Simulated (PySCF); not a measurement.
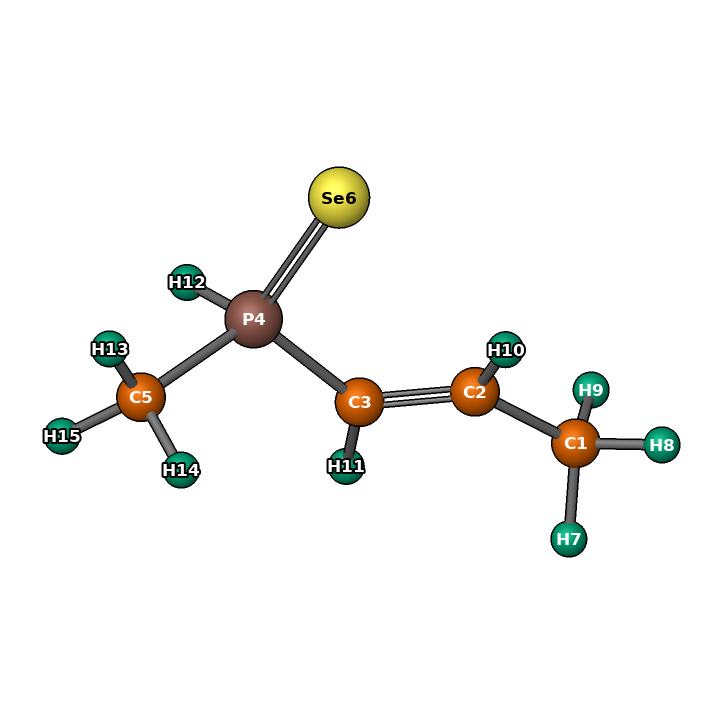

The questions are on isotropic NMR shieldings of the H atoms. Geometry: a frame of a GFN2-xTB molecular-dynamics simulation, not a minimum. Level of theory: GIAO PBE0/pcSseg-1 NMR shielding, non-relativistic, gas phase (PySCF 2.14.0).

List the isotropic NMR shieldings of the H atoms.

```json
{"atom": "H7", "σ (ppm)": "28.87"}
{"atom": "H8", "σ (ppm)": "29.90"}
{"atom": "H9", "σ (ppm)": "29.79"}
{"atom": "H10", "σ (ppm)": "25.07"}
{"atom": "H11", "σ (ppm)": "23.37"}
{"atom": "H12", "σ (ppm)": "26.03"}
{"atom": "H13", "σ (ppm)": "32.89"}
{"atom": "H14", "σ (ppm)": "29.60"}
{"atom": "H15", "σ (ppm)": "28.72"}
```

Time and hardware: the PBE0/pcSseg-1 NMR shielding run behind this (15 atoms in its input) took 56 s on one thread (processor not recorded).
